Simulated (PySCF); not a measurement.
**Excited-state calculation, with input and output: CH$_{9}$PS$_{2}$Si$_{2}$**

CH$_{9}$PS$_{2}$Si$_{2}$, computed with TDDFT PBE0/def2-SVPD, vertical, gas phase, core orbitals frozen in the response (PySCF 2.14.0).

The geometry comes from this level: GFN2-xTB.

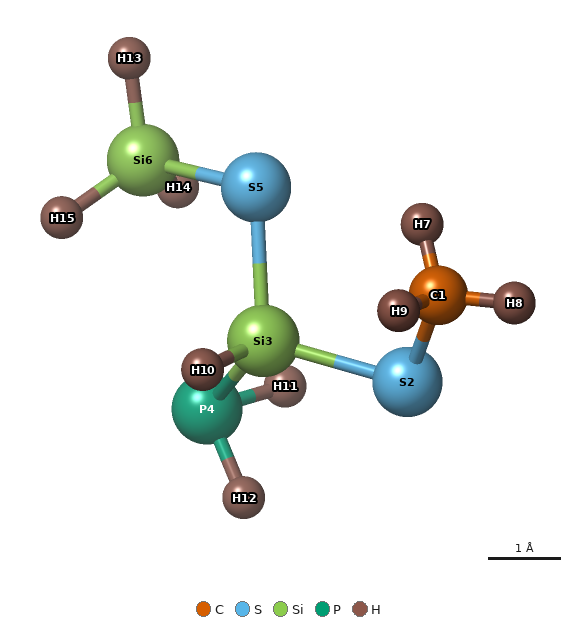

**Figure 1.** The input geometry (ball-and-stick view, seen at a tilt; atoms are numbered from 1 in the order of the input). Bond lengths as drawn: C–H 1.08 Å, C–S 1.82 Å, H–P 1.38 Å, H–Si 1.45 to 1.46 Å, P–Si 2.24 Å and S–Si 2.14 to 2.16 Å.

### Summary

- outcome: converged
- total energy: −1759.064394 hartree
- HOMO: −6.95 eV
- LUMO: −0.57 eV
- dipole moment: 0.60 D
- mean polarisability: 136.98 a.u.
- lowest singlet excitation: 5.16 eV
- hardware: 1 CPU thread, shared host
- wall time: 35 s
- peak memory: 0.87 GiB

### The input
```
{"job": {"kind": "uv", "xc": "PBE0", "basis": "def2-SVPD", "nstates": 6, "ntriplets": 2}, "charge": 0, "multiplicity": 1}
C      2.804186     1.026987    -0.162995
S      2.224818    -0.694721    -0.234980
Si     0.276266    -0.495596     0.637698
P     -0.990046    -2.318494     0.334231
S     -0.651484     1.286806    -0.146088
Si    -2.753289     0.814953    -0.119719
H      2.057981     1.672445    -0.613723
H      3.730792     1.064055    -0.725050
H      2.978526     1.306579     0.870462
H      0.423395    -0.271139     2.076383
H     -0.739147    -2.426831    -1.021975
H      0.027493    -3.195627     0.646861
H     -3.340760     2.109109    -0.416956
H     -2.991683    -0.186351    -1.150384
H     -3.061460     0.315815     1.212907
```

The first line tells a small driver script what to run in PySCF; the rest is the geometry in Å.

Command:
```bash
OMP_NUM_THREADS=1 python <driver script> task.json out
```

### Output
```
coarse grid: 14792 points
cycle   1  E = -1758.8533825158  dE =  2.528e-01  |g| = 2.925e-01  |ddm| = 5.018e+00
cycle   2  E = -1758.8489927438  dE =  4.390e-03  |g| = 3.178e-01  |ddm| = 1.229e+00
cycle   3  E = -1758.8803938518  dE = -3.140e-02  |g| = 5.034e-02  |ddm| = 7.130e-01
cycle   4  E = -1758.8812096585  dE = -8.158e-04  |g| = 1.717e-02  |ddm| = 1.544e-01
cycle   5  E = -1758.8813090455  dE = -9.939e-05  |g| = 4.418e-03  |ddm| = 5.150e-02
cycle   6  E = -1758.8813148007  dE = -5.755e-06  |g| = 1.116e-03  |ddm| = 1.013e-02
final grid: 118832 points
cycle   7  E = -1759.0643824869  dE = -2.059e-05  |g| = 6.449e-03  |ddm| = 7.975e-02
cycle   8  E = -1759.0643781850  dE =  4.302e-06  |g| = 7.475e-03  |ddm| = 2.214e-02
cycle   9  E = -1759.0643938597  dE = -1.567e-05  |g| = 6.405e-04  |ddm| = 1.205e-02
cycle  10  E = -1759.0643939918  dE = -1.321e-07  |g| = 9.694e-05  |ddm| = 1.435e-03
cycle  11  E = -1759.0643939948  dE = -2.938e-09  |g| = 4.116e-05  |ddm| = 2.718e-04
cycle  12  E = -1759.0643939953  dE = -5.621e-10  |g| = 1.155e-05  |ddm| = 9.685e-05
```

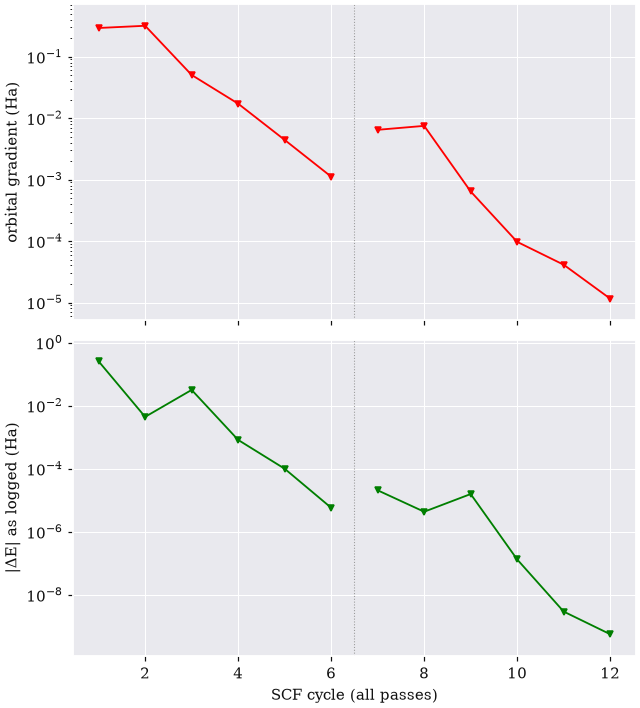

**Figure 2.** Convergence of the self-consistent field: orbital gradient and size of the energy change against the SCF cycle. The dotted line marks the change from a coarse to the final integration grid. The first 6 cycles use a coarse grid, the final grid takes over at cycle 7, and the field converges after 12 cycles in all.

```
converged SCF energy = -1759.0643939953

Static polarisability (au): isotropic 136.976, principal 104.421 141.641 164.866

Singlet excitations
state   eV       nm        f      main configurations
  1   5.1565    240.4   0.00867   H->L 0.79, H->L+1 0.14
  2   5.4981    225.5   0.00966   H-1->L 0.97
  3   5.6428    219.7   0.00533   H->L+1 0.72, H->L 0.11, H->L+2 0.08
  4   5.8561    211.7   0.00604   H->L+2 0.54, H-1->L+1 0.19, H-1->L+2 0.13
  5   5.8794    210.9   0.01029   H-1->L+2 0.47, H->L+2 0.23, H-1->L+1 0.12
  6   5.9894    207.0   0.01243   H-1->L+1 0.64, H-1->L+2 0.26

Triplet excitations (Tamm-Dancoff, eV): 4.8649 5.1476
```

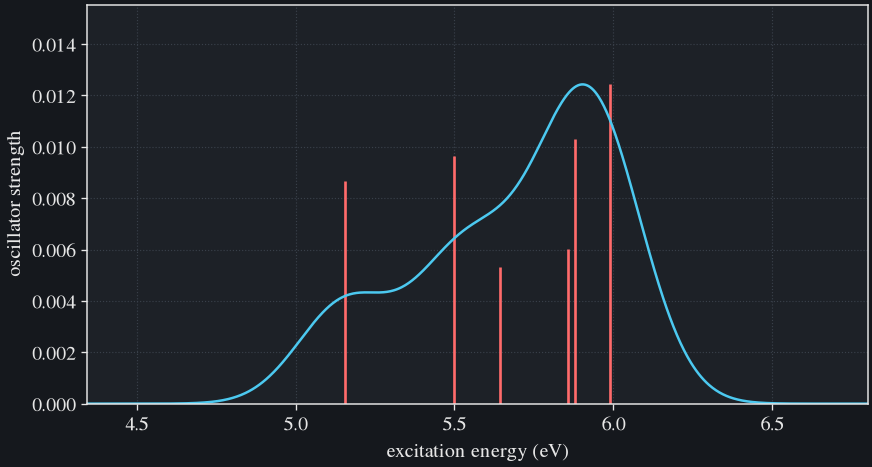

**Figure 3.** Computed excitations as sticks (degenerate states added up, dark ones marked on the axis), with a Gaussian envelope of 0.35 eV full width at half maximum, scaled to the tallest. Of the 6 states the lowest lies at 5.16 eV (f = 0.009); the strongest line is at 5.99 eV, or 207 nm (f = 0.012).

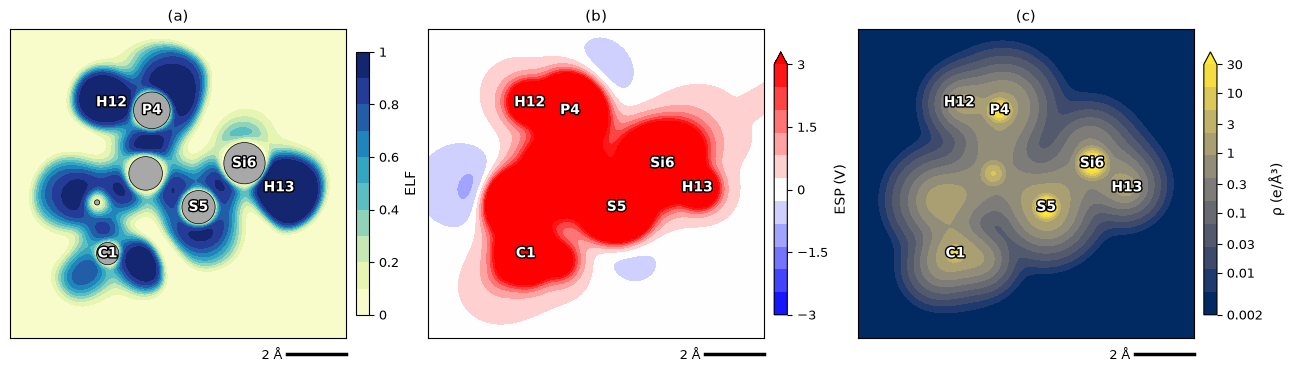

**Figure 4.** (a) ELF; (b) electrostatic potential; (c) total electron density on the plane of atoms S5, Si6 and H13. Grey discs, where drawn, cover atomic cores. Si–S (2.15 Å): ρ at the midpoint is about 0.77 e/Å³; the ELF peaks at about 0.90 between the atoms (localised, shared-pair bonding). P–H (1.38 Å): ρ is about 1.1 e/Å³ halfway; the ELF climbs to about 1 towards the hydrogen, as it does in any bond to H. Si–H (1.45 Å): ρ at the midpoint is about 0.81 e/Å³; the ELF climbs to about 1 towards the hydrogen.

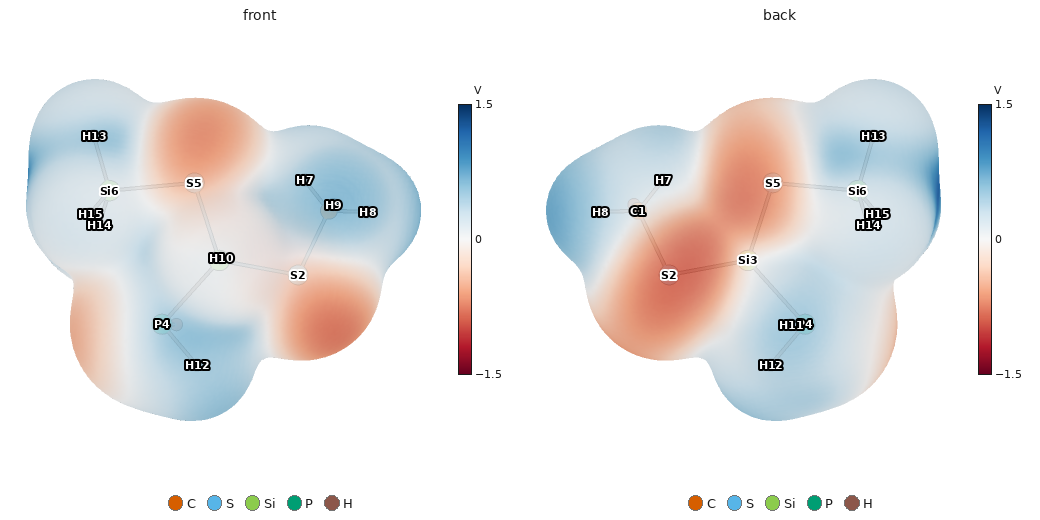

**Figure 5.** The molecular electrostatic potential painted on the density surface at 0.001 e/bohr³, seen face on and from behind; the colour scale runs from red (negative) to blue (positive). Its dipole moment is 0.60 D.

Hardware used: one thread of Arm Neoverse V2. The machine was shared with other jobs.
